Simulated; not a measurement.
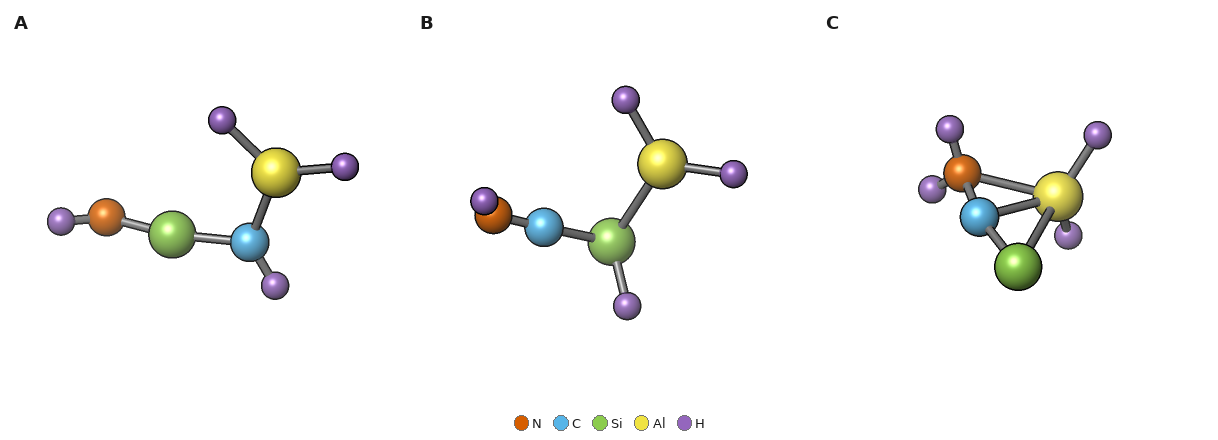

3 stationary structures of one formula. Geometries: PBE0-D4/def2-TZVP. Electronic energies: ωB97M-V/def2-TZVPP, without zero-point energy. No frequency run is at hand to confirm each as a minimum. Each is one conformer, not always the lowest.

**Which structure is the most stable?**

C is lowest (Cs); A lies 10.4 kcal/mol above it (C1), B lies 13.8 kcal/mol above it (C1).

Run times: 3 timed runs behind this (wB97M-V/def2-TZVPP; inputs of 8 atoms) took 3.6 to 3.9 s of wall time each, on 2 threads of AMD EPYC 9R45. The hosts were shared with other jobs. The program was a development build.
